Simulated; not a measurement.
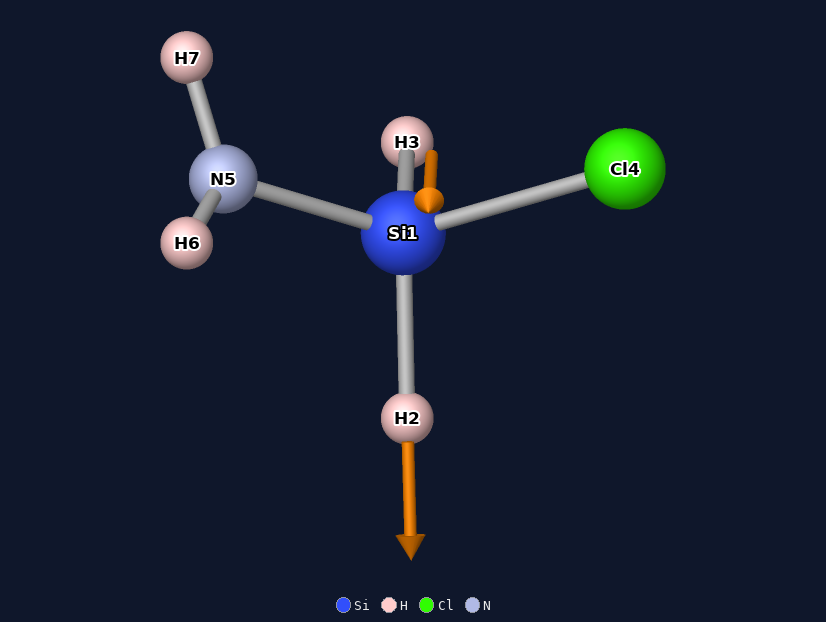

The arrows show one normal mode. Harmonic vibrations computed with RKS PBE0-D4/def2-TZVP at a stationary point of the same level.

What kind of motion is it?

Answer. Mostly out-of-phase stretching of 2 Si–H bonds.

Estimate its harmonic wavenumber.

Answer. 2268 cm⁻¹; it is mode 13 of 15 counted from the lowest.

Time and hardware: a run of the PBE0-D4/def2-TZVP vibrational analysis behind this (7 atoms in its input) took 24 s of wall time on 4 threads of Arm Neoverse V2. The host was shared with other jobs. The program was a development build.
